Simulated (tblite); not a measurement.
```xyz
16
charge 0, multiplicity 1
C     2.7333    0.7450   -0.3406
C     1.8777   -0.2691   -0.3006
C     0.4385   -0.1878   -0.0803
C    -0.3107   -1.3667   -0.0718
C    -1.6777   -1.3479    0.1309
C    -2.3396   -0.1486    0.3310
C    -1.5925    1.0157    0.3216
F    -2.2219    2.1960    0.5159
C    -0.2281    1.0208    0.1216
H     2.4316    1.7695   -0.2078
H     3.7838    0.5841   -0.5115
H     2.2501   -1.2761   -0.4433
H     0.1917   -2.3105   -0.2266
H    -2.2351   -2.2726    0.1335
H    -3.4049   -0.1051    0.4916
H     0.2963    1.9622    0.1250
```

What structure does this define?

It has 16 atoms: 8 carbon, 7 hydrogen and 1 fluorine (C8H7F). SMILES: `C=Cc1cccc(F)c1`. Independent rings (smallest set): 1 of 6 members, 1 of them aromatic. Among its groups: alkene, C–F bond. This geometry has Cs symmetry. All atoms lie on one plane. Coordination: 8 C trigonal planar.

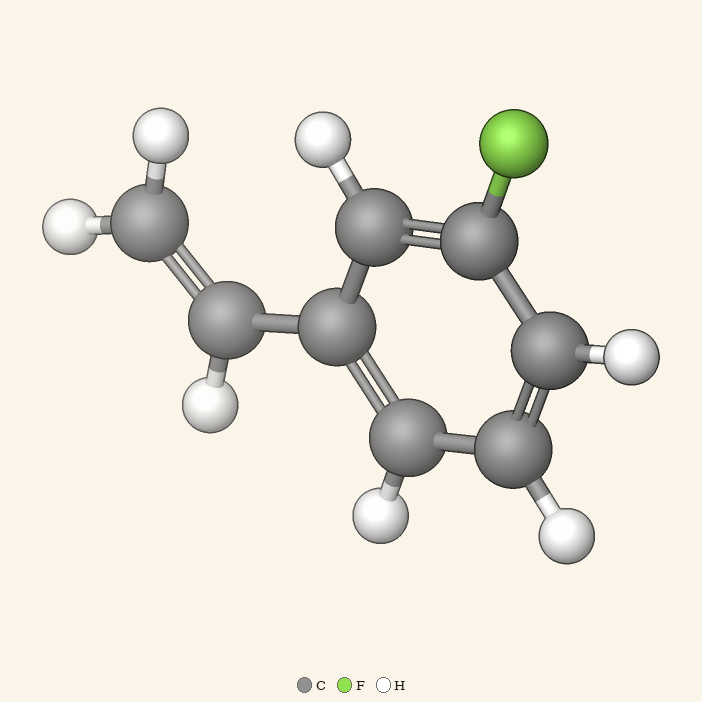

Figure made from data computed with tblite.

The GFN2-xTB harmonic vibrations run behind this (16 atoms in its input) needed 0.51 s of wall time on one thread of Intel Xeon Platinum 8375C, with a peak memory of 0.18 GiB. The host was shared with other jobs.
